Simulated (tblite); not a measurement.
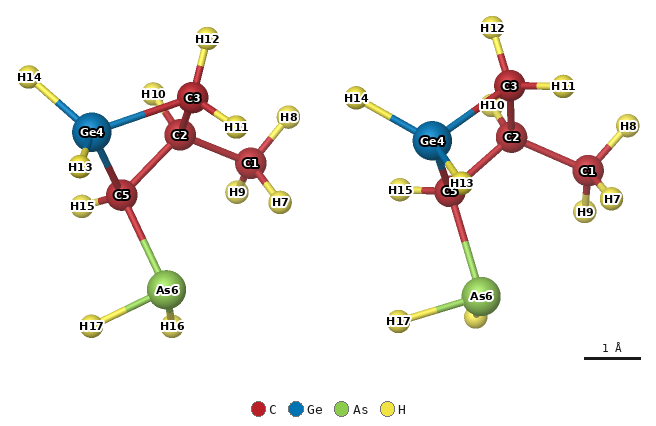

Two geometries of C4H11AsGe, drawn at one scale. One is the start of a relaxation, the other its converged end. A ball-and-stick model, seen from a free direction.

Theory: tblite, GFN2-xTB geometry optimisation, gas phase. 

**Which one is relaxed?**

The left one is the relaxed one. The atom that moves furthest after the best rigid fit is H13 (1.00 Å). By element the largest moves are H 1.00 Å, As 0.40 Å, C 0.37 Å, Ge 0.30 Å. Some distances before and after: Ge4–C5 1.920 → 1.996 Å, As6–H17 1.570 → 1.503 Å, C3–Ge4 1.929 → 1.984 Å, Ge4–H14 1.560 → 1.514 Å. Among the angles between lasting bonds that change: H13–Ge4–H14 121.3° → 107.3°, Ge4–C3–H12 112.4° → 122.2°, Ge4–C5–H15 111.3° → 120.3°. Among other motions, torsion angles change about C2–C5 by about 30°, C2–C3 by about 30°, Ge4–C5 by about 25°. After 119 geometry steps the energy has fallen by 51.0 kJ/mol.

The GFN2-xTB geometry optimisation behind this (17 atoms in its input) needed 1.4 s (wall time) on one thread of Arm Neoverse N1, with a peak memory of 0.18 GiB. The host was shared with other jobs.
